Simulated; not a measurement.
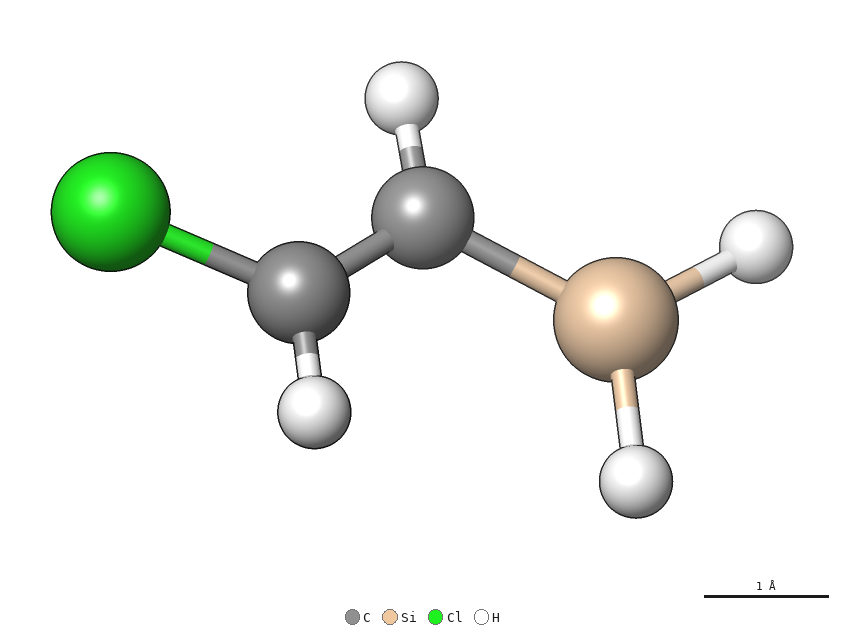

Ball-and-stick drawing of a structure. Every bond is drawn as one stick, whatever its order.

Charge +1, singlet. Computed geometry: PBE0-D4/def2-TZVP optimisation. No frequency run is at hand to confirm it as a minimum.

Question: Count the atoms of each element.

Answer: C2H4ClSi(+), 8 atoms: 2 carbon, 4 hydrogen, 1 chlorine and 1 silicon.

Question: What is the point group of this geometry?

Answer: Cs.

Question: How many bonds of each kind are drawn?

Answer: 2 C–H, 2 Si–H, 1 C–C, 1 C–Si, 1 C–Cl. Sticks follow a distance rule.

Question: How many sets of symmetry-equivalent atoms are there?

Answer: 8: 1 C, 1 C, 1 Si, 1 Cl, 1 H, 1 H, 1 H, 1 H.

Cost: the PBE0-D4/def2-TZVP run behind this (8 atoms in its input) took 49 s of wall time on 2 threads of Intel Xeon Platinum 8259CL. The host was shared with other jobs. The program was a development build.
